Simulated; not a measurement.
# Band structure of MoS₂

A single layer of MoS₂ with a hexagonal cell, 3.1 Å from its lowest to its highest nuclei; a = 3.117 Å in the plane. The bands below were taken from a PBEsol calculation by the program (a plane-wave cutoff of 420 eV and 9 × 9 × 1 k-points). Dots are the computed points. Zero is the top of the valence band.

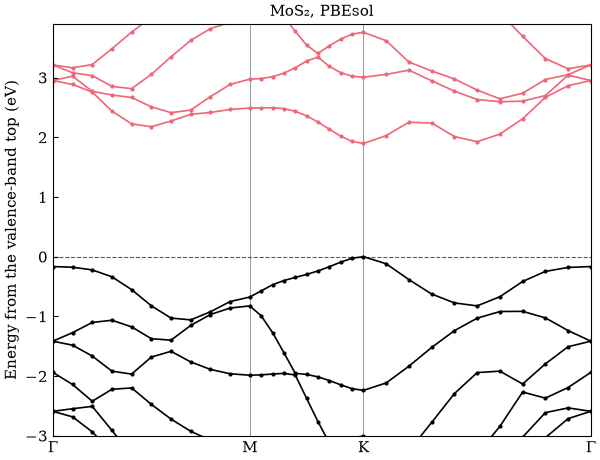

Both band edges lie at K on this path. The gap is 1.90 eV and direct on this path, to within 0.01 eV. Gaps from PBEsol tend to fall short of measured ones, often by a third or more. Spin–orbit coupling isn't included.

```
point  highest filled (eV)  lowest empty (eV)  difference (eV)
    Γ                −0.17               2.95             3.12
    M                −0.68               2.49             3.17
    K                 0.00               1.90             1.90
```

Measured cost: 18 s on 1 × NVIDIA H100 80GB HBM3 (shared by up to 6 runs) with 3 threads of AMD EPYC 7R13 (Zen 3), shared host (SCF and bands, PBEsol, MoS2, 3 atoms, k-mesh 9×9×1, cutoff 420 eV).
